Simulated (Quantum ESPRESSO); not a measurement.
# The (110) face of zinc-blende GaP (10-atom slab): surface electronic structure, part 3 of 5

Wanted: the bands by layer, the work function or ionisation potential, and valence spectra of the (110) face of zinc-blende GaP (10-atom slab).

Quantum ESPRESSO 7.5; DFT, PBEsol, plane waves, ultrasoft GBRV pseudopotentials, scalar-relativistic.

So far, gap on the k-mesh (eV): step 3 (self-consistent run) 0.895.

**5. Projected DOS and spectra**

projwfc.x splits the states by atom and shell, which the spectra need, since each shell has its own cross section.

The input, projwfc.in:

```
&projwfc
  prefix = 'pes'
  outdir = './tmp'
  filpdos = 'pes'
  ngauss = 0
  degauss = 0.00882
  DeltaE = 0.05
  Emin = -29.24
  Emax = 12.76
/
```

Started as:

```sh
$ OMP_NUM_THREADS=1 mpirun -n 4 projwfc.x -in projwfc.in > projwfc.out
```

What it wrote:

```text
[banner, memory and clock lines left out]
Program PROJWFC v.7.5 starts

          URL

     ./tmp/pes.save/

     IMPORTANT: XC functional enforced from input :
     Exchange-correlation= PBESOL
                           (   1   4  10   8   0   0   0)
     Any further DFT definition will be discarded
     Please, verify this is what you really want

     negative rho (up, down):  6.371E-04 0.000E+00

     Gaussian broadening (read from input): ngauss,degauss=   0    0.008820

     Calling projwave ....
     one sub-group per band group will be used

     linear algebra parallelized on   4 procs

  Problem Sizes
  natomwfc =           80
  nx       =           40
  nbnd     =           74
  nkstot   =           20
  npwx     =         3446
  nkb      =          180

     Atomic states used for projection
     (read from pseudopotential files):

     state #   1: atom   1 (P  ), wfc  1 (l=0 m= 1)
     state #   2: atom   1 (P  ), wfc  2 (l=1 m= 1)
     state #   3: atom   1 (P  ), wfc  2 (l=1 m= 2)
     state #   4: atom   1 (P  ), wfc  2 (l=1 m= 3)
     state #   5: atom   2 (Ga ), wfc  1 (l=1 m= 1)
     state #   6: atom   2 (Ga ), wfc  1 (l=1 m= 2)
     state #   7: atom   2 (Ga ), wfc  1 (l=1 m= 3)
     state #   8: atom   2 (Ga ), wfc  2 (l=2 m= 1)
     state #   9: atom   2 (Ga ), wfc  2 (l=2 m= 2)
     state #  10: atom   2 (Ga ), wfc  2 (l=2 m= 3)
     state #  11: atom   2 (Ga ), wfc  2 (l=2 m= 4)
     state #  12: atom   2 (Ga ), wfc  2 (l=2 m= 5)
     state #  13: atom   2 (Ga ), wfc  3 (l=0 m= 1)
     state #  14: atom   2 (Ga ), wfc  4 (l=1 m= 1)
     state #  15: atom   2 (Ga ), wfc  4 (l=1 m= 2)
     state #  16: atom   2 (Ga ), wfc  4 (l=1 m= 3)
     state #  17: atom   3 (Ga ), wfc  1 (l=1 m= 1)
     state #  18: atom   3 (Ga ), wfc  1 (l=1 m= 2)
     state #  19: atom   3 (Ga ), wfc  1 (l=1 m= 3)
     state #  20: atom   3 (Ga ), wfc  2 (l=2 m= 1)
[...]
state #  29: atom   4 (P  ), wfc  1 (l=0 m= 1)
     state #  30: atom   4 (P  ), wfc  2 (l=1 m= 1)
     state #  31: atom   4 (P  ), wfc  2 (l=1 m= 2)
     state #  32: atom   4 (P  ), wfc  2 (l=1 m= 3)
[...]
state #  45: atom   6 (P  ), wfc  1 (l=0 m= 1)
     state #  46: atom   6 (P  ), wfc  2 (l=1 m= 1)
     state #  47: atom   6 (P  ), wfc  2 (l=1 m= 2)
     state #  48: atom   6 (P  ), wfc  2 (l=1 m= 3)
[...]
state #  61: atom   8 (P  ), wfc  1 (l=0 m= 1)
     state #  62: atom   8 (P  ), wfc  2 (l=1 m= 1)
     state #  63: atom   8 (P  ), wfc  2 (l=1 m= 2)
     state #  64: atom   8 (P  ), wfc  2 (l=1 m= 3)
[...]
state #  69: atom   9 (Ga ), wfc  2 (l=2 m= 2)
     state #  70: atom   9 (Ga ), wfc  2 (l=2 m= 3)
     state #  71: atom   9 (Ga ), wfc  2 (l=2 m= 4)
     state #  72: atom   9 (Ga ), wfc  2 (l=2 m= 5)
     state #  73: atom   9 (Ga ), wfc  3 (l=0 m= 1)
     state #  74: atom   9 (Ga ), wfc  4 (l=1 m= 1)
     state #  75: atom   9 (Ga ), wfc  4 (l=1 m= 2)
     state #  76: atom   9 (Ga ), wfc  4 (l=1 m= 3)
     state #  77: atom  10 (P  ), wfc  1 (l=0 m= 1)
     state #  78: atom  10 (P  ), wfc  2 (l=1 m= 1)
     state #  79: atom  10 (P  ), wfc  2 (l=1 m= 2)
     state #  80: atom  10 (P  ), wfc  2 (l=1 m= 3)

 k =   0.0000000000  0.0000000000  0.0000000000
==== e(   1) =   -93.75303 eV ====
     psi = 0.343*[#   5]+0.343*[#  65]+0.157*[#   7]+0.157*[#  67]
    |psi|^2 = 1.000
==== e(   2) =   -93.75297 eV ====
     psi = 0.343*[#   5]+0.343*[#  65]+0.157*[#   7]+0.157*[#  67]
    |psi|^2 = 1.000
==== e(   3) =   -93.60947 eV ====
     psi = 0.343*[#   7]+0.343*[#  67]+0.157*[#   5]+0.157*[#  65]
    |psi|^2 = 1.000
==== e(   4) =   -93.60941 eV ====
     psi = 0.343*[#   7]+0.343*[#  67]+0.157*[#   5]+0.157*[#  65]
    |psi|^2 = 1.000
==== e(   5) =   -93.58099 eV ====
     psi = 0.500*[#   6]+0.500*[#  66]
    |psi|^2 = 1.000
==== e(   6) =   -93.58098 eV ====
     psi = 0.500*[#   6]+0.500*[#  66]
    |psi|^2 = 1.000
==== e(   7) =   -93.55392 eV ====
     psi = 1.000*[#  33]
    |psi|^2 = 1.000
==== e(   8) =   -93.54120 eV ====
     psi = 1.000*[#  35]
    |psi|^2 = 1.000
==== e(   9) =   -93.53811 eV ====
     psi = 1.000*[#  34]
    |psi|^2 = 1.000
==== e(  10) =   -93.45828 eV ====
     psi = 0.500*[#  18]+0.500*[#  50]
    |psi|^2 = 1.000
==== e(  11) =   -93.45812 eV ====
     psi = 0.500*[#  18]+0.500*[#  50]
    |psi|^2 = 1.000
==== e(  12) =   -93.44802 eV ====
     psi = 0.473*[#  19]+0.473*[#  51]+0.027*[#  17]+0.027*[#  49]
    |psi|^2 = 1.000
==== e(  13) =   -93.44798 eV ====
     psi = 0.474*[#  19]+0.474*[#  51]+0.026*[#  17]+0.026*[#  49]
    |psi|^2 = 1.000
==== e(  14) =   -93.43604 eV ====
     psi = 0.473*[#  17]+0.473*[#  49]+0.027*[#  19]+0.027*[#  51]
    |psi|^2 = 1.000
==== e(  15) =   -93.43585 eV ====
     psi = 0.474*[#  17]+0.474*[#  49]+0.026*[#  19]+0.026*[#  51]
    |psi|^2 = 1.000
==== e(  16) =   -14.34542 eV ====
     psi = 0.354*[#  10]+0.354*[#  70]+0.091*[#   8]+0.091*[#  68]+0.054*[#  38]
          +0.013*[#  11]+0.013*[#  71]+0.004*[#  29]+0.004*[#  61]+0.004*[#   1]
          +0.004*[#  77]+0.003*[#  22]+0.003*[#  54]+0.001*[#  13]+0.001*[#  73]

    |psi|^2 = 1.000
[...]
psi = 0.374*[#  10]+0.374*[#  70]+0.080*[#   8]+0.080*[#  68]+0.025*[#  36]
          +0.016*[#  11]+0.016*[#  71]+0.005*[#  39]+0.004*[#  22]+0.004*[#  54]
          +0.004*[#   1]+0.004*[#  77]+0.004*[#  29]+0.004*[#  61]+0.001*[#  13]
          +0.001*[#  73]
[...]
psi = 0.234*[#  36]+0.220*[#   8]+0.220*[#  68]+0.049*[#  11]+0.049*[#  71]
          +0.045*[#  39]+0.032*[#  20]+0.032*[#  52]+0.032*[#  10]+0.032*[#  70]
          +0.013*[#  23]+0.013*[#  55]+0.006*[#  29]+0.006*[#  61]+0.003*[#  45]
          +0.003*[#   1]+0.003*[#  77]
[...]
psi = 0.238*[#   8]+0.238*[#  68]+0.121*[#  38]+0.084*[#  11]+0.084*[#  71]
          +0.056*[#  10]+0.056*[#  70]+0.027*[#  20]+0.027*[#  52]+0.013*[#  23]
          +0.013*[#  55]+0.007*[#  22]+0.007*[#  54]+0.006*[#  29]+0.006*[#  61]
          +0.003*[#   1]+0.003*[#  77]+0.001*[#  42]
[...]
psi = 0.250*[#  11]+0.250*[#  71]+0.149*[#   8]+0.149*[#  68]+0.083*[#  38]
          +0.028*[#  10]+0.028*[#  70]+0.014*[#  23]+0.014*[#  55]+0.011*[#  20]
          +0.011*[#  52]+0.002*[#  29]+0.002*[#  61]+0.002*[#  22]+0.002*[#  54]

[...]
psi = 0.181*[#  11]+0.181*[#  71]+0.167*[#   8]+0.167*[#  68]+0.063*[#  39]
          +0.052*[#  36]+0.029*[#  10]+0.029*[#  70]+0.024*[#  20]+0.024*[#  52]
          +0.021*[#  23]+0.021*[#  55]+0.015*[#  22]+0.015*[#  54]+0.005*[#  45]
          +0.001*[#  29]+0.001*[#  61]
[...]
+0.002*[#  23]+0.002*[#  55]+0.001*[#  13]+0.001*[#  73]
[...]
+0.003*[#   1]+0.003*[#  77]+0.002*[#  22]+0.002*[#  54]
[...]
+0.003*[#   1]+0.003*[#  77]+0.001*[#  42]
[...]
+0.001*[#  29]+0.001*[#  61]
[...]
+0.002*[#  79]
[...]
+0.001*[#  24]+0.001*[#  56]+0.001*[#   3]+0.001*[#  79]
[...]
+0.005*[#  12]+0.005*[#  72]+0.001*[#  21]+0.001*[#  53]
[...]
+0.001*[#  53]
[...]
+0.004*[#   9]+0.004*[#  69]+0.002*[#  31]+0.002*[#  63]
[...]
+0.001*[#  77]
[...]
+0.001*[#  71]
[...]
+0.006*[#  58]
[...]
+0.008*[#  76]+0.001*[#  38]
[...]
+0.004*[#  73]
[...]
+0.003*[#  61]+0.002*[#  38]
[...]
+0.001*[#  52]
[...]
+0.002*[#  56]+0.002*[#  72]
[...]
+0.004*[#  58]
[...]
+0.001*[#  62]
[...]
k =   0.0000000000  0.2357021875  0.0000000000
[...]
psi = 0.500*[#   6]+0.500*[#  66]
[...]
psi = 0.500*[#   6]+0.500*[#  66]
[...]
psi = 1.000*[#  33]
[...]
psi = 1.000*[#  35]
[...]
psi = 1.000*[#  34]
[...]
psi = 0.500*[#  18]+0.500*[#  50]
[...]
psi = 0.500*[#  18]+0.500*[#  50]
[...]
k =   0.0000000000 -0.3535532813  0.0000000000
[...]
psi = 0.500*[#   6]+0.500*[#  66]
[...]
psi = 0.500*[#   6]+0.500*[#  66]
[...]
psi = 1.000*[#  33]
[...]
psi = 1.000*[#  35]
[...]
psi = 1.000*[#  34]
[...]
psi = 0.500*[#  18]+0.500*[#  50]
[...]
psi = 0.500*[#  18]+0.500*[#  50]
[...]
+0.001*[#  22]+0.001*[#  54]
[...]
+0.003*[#  24]+0.003*[#  56]
[...]
+0.001*[#  24]+0.001*[#  56]
[...]
+0.001*[#  58]+0.001*[#  38]
[...]
+0.001*[#  72]
[...]
+0.001*[#  62]
[...]
+0.008*[#  77]+0.004*[#  30]+0.004*[#  62]
[...]
k =   0.1250000000  0.0000000000  0.0000000000
[...]
psi = 0.500*[#   6]+0.500*[#  66]
[...]
psi = 0.500*[#   6]+0.500*[#  66]
[...]
psi = 1.000*[#  33]
[...]
psi = 1.000*[#  35]
[...]
psi = 1.000*[#  34]
[...]
psi = 0.500*[#  18]+0.500*[#  50]
[...]
psi = 0.500*[#  18]+0.500*[#  50]
[...]
psi = 0.473*[#  19]+0.473*[#  51]+0.026*[#  17]+0.026*[#  49]
[...]
psi = 0.474*[#  19]+0.474*[#  51]+0.026*[#  17]+0.026*[#  49]
[...]
psi = 0.473*[#  17]+0.473*[#  49]+0.026*[#  19]+0.026*[#  51]
[...]
psi = 0.474*[#  17]+0.474*[#  49]+0.026*[#  19]+0.026*[#  51]
[...]
+0.003*[#  22]+0.003*[#  54]
[...]
+0.036*[#  39]+0.029*[#  20]+0
[... cut ...]
[...]
+0.001*[#  79]+0.001*[#  11]+0.001*[#  71]
[...]
+0.001*[#  71]
[...]
+0.003*[#  14]+0.003*[#  74]+0.002*[#  48]+0.001*[#  40]
[...]
+0.002*[#  74]+0.002*[#   3]+0.002*[#  79]
[...]
+0.001*[#  42]
[...]
+0.002*[#  14]+0.002*[#  74]+0.001*[#  15]+0.001*[#  75]
[...]
+0.002*[#  30]+0.002*[#  62]+0.001*[#  37]
[...]
+0.001*[#  21]+0.001*[#  41]+0.001*[#  53]+0.001*[#  78]
[...]
+0.002*[#  38]
[...]
+0.012*[#  62]+0.003*[#  44]
[...]
+0.004*[#  29]+0.004*[#  61]+0.002*[#  13]+0.002*[#  73]
[...]
+0.001*[#  73]
[...]
+0.002*[#  45]+0.001*[#  13]+0.001*[#  41]+0.001*[#  73]
[...]
+0.002*[#  79]+0.001*[#  32]+0.001*[#  64]
[...]
+0.002*[#  16]+0.002*[#  76]+0.001*[#  20]+0.001*[#  52]
[...]
+0.001*[#  59]
[...]
+0.001*[#  78]
[...]
+0.001*[#   4]+0.001*[#  80]
[...]
+0.002*[#  27]+0.002*[#  59]
[...]
+0.002*[#   2]+0.002*[#  77]+0.002*[#  78]
[...]
+0.002*[#   1]+0.002*[#  77]+0.001*[#  29]+0.001*[#  61]
[...]
psi = 0.172*[#  42]+0.102*[#  14]+0.102*[#  74]+0.043*[#  30]+0.043*[#  62]
[...]
+0.002*[#  76]+0.001*[#  32]+0.001*[#  64]
[...]
psi = 0.087*[#  46]+0.062*[#  27]+0.062*[#  59]+0.059*[#  25]+0.059*[#  57]
[...]
+0.006*[#  75]+0.002*[#   4]+0.002*[#  80]
[...]
psi = 0.188*[#  42]+0.057*[#  25]+0.057*[#  57]+0.034*[#  46]+0.032*[#  30]
[...]
psi = 0.187*[#  43]+0.146*[#  28]+0.146*[#  60]+0.121*[#  48]+0.020*[#  31]
[...]
psi = 0.096*[#  41]+0.069*[#  15]+0.069*[#  75]+0.063*[#  30]+0.063*[#  62]
[...]
psi = 0.182*[#  26]+0.182*[#  58]+0.083*[#   4]+0.083*[#  80]+0.053*[#  46]
[...]
+0.002*[#  31]+0.002*[#  63]+0.001*[#  28]+0.001*[#  60]
[...]
psi = 0.093*[#  26]+0.093*[#  58]+0.085*[#  44]+0.059*[#  27]+0.059*[#  59]
[...]
+0.005*[#   2]+0.005*[#  78]+0.005*[#  43]+0.004*[#  30]+0.004*[#  62]
          +0.003*[#  29]+0.003*[#  61]+0.002*[#   1]+0.002*[#  77]+0.001*[#  41]

[...]
psi = 0.040*[#  26]+0.040*[#  58]+0.023*[#  41]+0.021*[#  28]+0.021*[#  60]
          +0.019*[#  45]+0.019*[#   3]+0.019*[#  79]+0.016*[#  16]+0.016*[#  76]
          +0.013*[#  32]+0.013*[#  47]+0.013*[#  64]+0.013*[#  31]+0.013*[#  63]
          +0.008*[#  27]+0.008*[#  59]+0.008*[#  43]+0.008*[#  15]+0.008*[#  75]
          +0.007*[#  13]+0.007*[#  73]+0.007*[#  25]+0.007*[#  57]+0.007*[#  30]
          +0.006*[#  48]+0.007*[#  62]+0.006*[#  14]+0.006*[#  74]+0.003*[#   4]
          +0.003*[#  80]+0.003*[#   1]+0.003*[#  77]+0.001*[#   2]+0.001*[#  78]

[...]
k =  -0.5000000000  0.0000000000  0.0000000000
[...]
psi = 0.343*[#   5]+0.343*[#  65]+0.157*[#   7]+0.157*[#  67]
[...]
psi = 0.343*[#   5]+0.343*[#  65]+0.157*[#   7]+0.157*[#  67]
[...]
psi = 0.343*[#   7]+0.343*[#  67]+0.157*[#   5]+0.157*[#  65]
    |psi|^2 = 1.000
==== e(   4) =   -93.60949 eV ====
     psi = 0.343*[#   7]+0.343*[#  67]+0.157*[#   5]+0.157*[#  65]
    |psi|^2 = 1.000
==== e(   5) =   -93.58083 eV ====
     psi = 0.500*[#   6]+0.500*[#  66]
    |psi|^2 = 1.000
==== e(   6) =   -93.58078 eV ====
     psi = 0.500*[#   6]+0.500*[#  66]
    |psi|^2 = 1.000
==== e(   7) =   -93.55385 eV ====
     psi = 1.000*[#  33]
    |psi|^2 = 1.000
==== e(   8) =   -93.54131 eV ====
     psi = 1.000*[#  35]
    |psi|^2 = 1.000
==== e(   9) =   -93.53792 eV ====
     psi = 1.000*[#  34]
    |psi|^2 = 1.000
==== e(  10) =   -93.45804 eV ====
     psi = 0.500*[#  18]+0.500*[#  50]
    |psi|^2 = 1.000
==== e(  11) =   -93.45799 eV ====
     psi = 0.500*[#  18]+0.500*[#  50]
    |psi|^2 =
```

Wall time 2.6 s (4 MPI ranks of Arm Neoverse V2, shared host).

Numbers from this step:

| Item | Value |
| --- | --- |
| zero of energy | valence-band maximum |
| gap from the DOS mesh | 0.895 eV |
| share of occupied states in no projected shell | 0.0022 of the occupied states in the window |

The DOS has structure finer than the step of the table below, so its rows give means over 2 eV, whole bins alone (the curve runs from -16.5 to 4.81 eV). Peaks (eV: height): total -14.4: 130; P 3p -6.0: 3.52, -2.8: 4.02, -1.8: 5.25, -0.5: 5.95; Ga 4p -1.8: 2.64, 2.1: 2.96, 4.1: 2.60, 4.5: 4.00; P 3s -14.6: 0.849, -10.1: 3.56, -9.7: 3.67, -9.3: 3.78; Ga 4s -10.1: 1.02, -6.0: 2.92, 3.1: 2.42, 4.0: 1.18.

The DOS by E, zero at the valence-band maximum; means over each step; values in states/eV/cell:

```csv
E (eV),total,P 3p,Ga 4p,P 3s,Ga 4s,Ga 3d
-14,25.0,0.0659,0.0269,0.131,0.00919,24.8
-12,0.933,0.0526,0.110,0.485,0.262,0.0214
-10,4.02,0.161,0.864,2.34,0.523,0.125
-8,0.0472,7.6e-4,0.0130,0.0313,7.9e-4,0.00137
-6,3.37,1.48,0.362,0.248,1.25,0.0135
-4,2.94,1.50,0.776,0.240,0.395,0.0139
-2,6.48,4.04,2.04,0.159,0.183,0.0257
0,2.23,1.73,0.365,0.0797,0.0234,0.0116
2,3.68,0.915,1.46,0.253,0.725,0.00738
```

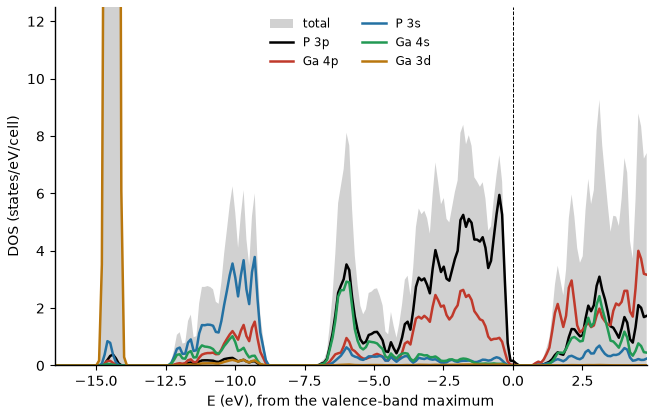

DOS against E. The peaks of deep states run off the scale.

Sums over each group's atoms; a table of it gives point samples, which can step over narrow peaks. DOS of the group against E, zero at the valence-band maximum; 7 of 20 lines; values in states/eV:

```csv
E (eV),other layers: P 3p,layer 3: P 3p,layer 2: P 3p,other layers: Ga 4p,layer 1: P 3p,other layers: P 3s,other layers: Ga 4s
-15.0,4.4e-4,2.0e-5,2.3e-4,3.9e-4,2.1e-4,0.00318,2.9e-4
-12.5,8.8e-5,3.9e-6,2.6e-5,1.4e-4,6.2e-5,0.00161,0.00110
-10.0,0.0968,0.0265,0.0556,0.426,0.0412,1.16,0.363
-7.5,0,0,0,0,0,0,0
-5.0,0.508,0.111,0.325,0.130,0.183,0.113,0.349
-2.5,1.16,0.970,0.788,0.761,0.377,0.0472,0.0728
0.0,0.0510,0.0380,0.0347,0.00926,0.0164,2.2e-4,9.6e-5
2.5,0.542,0.182,0.243,0.563,0.299,0.117,0.447
```

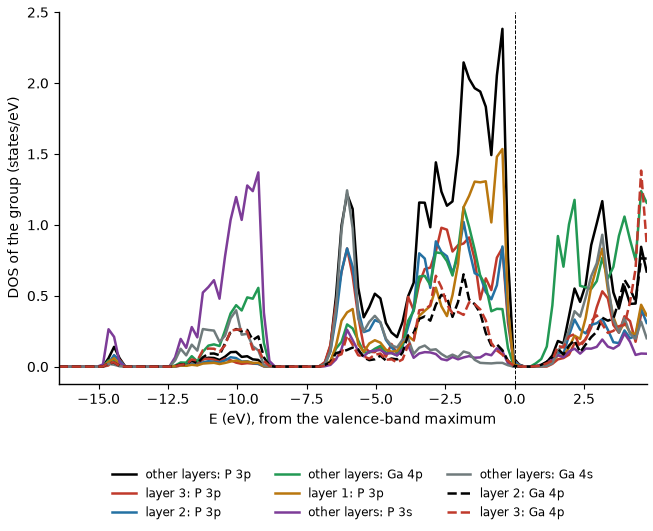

DOS of the group, plotted against E.

Simulated valence spectra by photon energy, shown to 13 eV, since a deeper line would dwarf them at some energies; the 100 % can be that line's tail at the edge; this run's widths, added to any smearing of the DOS itself: Gaussian 0.2 eV, Lorentzian 0.1 eV plus 0.03 an eV of depth. The intensity by binding energy, zero at the valence-band maximum; values in % of the maximum within 13 eV:

```csv
binding energy (eV),21.2 eV,40.8 eV,1486.7 eV,5950 eV,9251.7 eV
0,9.46,11.2,5.60,2.77,2.15
2,86.4,81.3,46.3,30.5,25.1
4,23.8,30.6,25.7,26.3,25.3
6,44.6,67.4,71.0,96.3,99.5
8,1.79,8.67,9.78,6.38,5.67
10,21.3,84.0,98.5,99.7,92.3
12,-,42.5,53.7,29.8,25.9
```

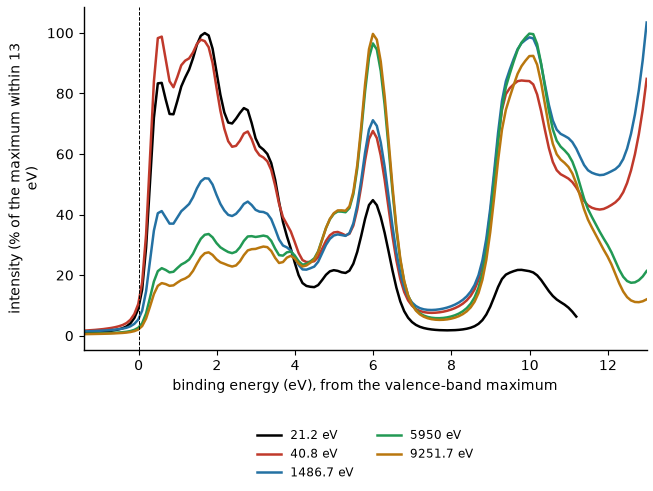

Intensity, plotted against binding energy.

Maxima picked by a test of local sharpness, so broad peaks and shoulders can be missing; peaks within 0.45 eV of a curve's cut are left out. Valence peaks, by row:

```csv
photon energy (eV),binding energy (eV),height (% of the maximum within 13 eV),main shell,its share (%)
21.2,9.766,21.78,Ga 4p,55.86
21.2,5.966,44.81,P 3p,78.52
21.2,5.016,21.64,P 3p,74.06
21.2,2.716,75.41,P 3p,64.82
21.2,1.716,100,P 3p,69.82
21.2,0.5155,84.6,P 3p,85.5
40.8,14.42,1911,Ga 3d,99.56
40.8,9.966,84.15,P 3s,70.77
40.8,9.766,84.32,P 3s,72.63
40.8,5.966,67.62,P 3p,54.72
40.8,5.066,34.32,P 3p,51.03
40.8,2.766,67.69,P 3p,76.8
40.8,1.616,97.84,P 3p,83.64
40.8,0.5655,100,P 3p,86.9
1487,14.42,2303,Ga 3d,99.65
1487,10.02,98.68,P 3s,62.76
1487,6.016,71.27,Ga 4s,56.22
1487,5.116,33.46,Ga 4s,44.56
1487,2.766,44.35,P 3p,39.74
1487,1.716,52.13,P 3p,47.64
1487,0.5655,41.46,P 3p,60.96
5950,14.42,411.9,Ga 3d,97.91
5950,10.02,100,P 3s,68.21
5950,6.016,96.81,Ga 4s,80.18
5950,3.866,27.94,Ga 4s,50.38
5950,3.216,33.07,Ga 4s,38.85
5950,1.766,33.68,Ga 4p,38.44
5950,0.5655,22.31,P 3p,35.03
9252,14.42,201,Ga 3d,96.1
9252,10.07,92.72,P 3s,65.85
9252,6.016,100,Ga 4s,84.64
9252,3.866,26.45,Ga 4s,58.01
9252,3.216,29.48,Ga 4s,47.52
9252,1.766,27.6,Ga 4p,35.9
9252,0.6155,17.41,P 3s,33.33
```

(Part 3 of 5 ends here.)

[Logs are printed without paths, hosts, clocks, repeated set-up lines and the standing remarks that a program may print on its own settings, such as how far it seeks lower states.]

[Hosts, paths, dates, database ids (printed as entryN), source tags and the programs' standing remarks are cut or masked in the printed files.]

[Maps of the electrostatic potential energy from the unnamed code leave out the sawtooth potential of an applied field or a dipole correction, so their vacuum need not be flat; work functions include it.]
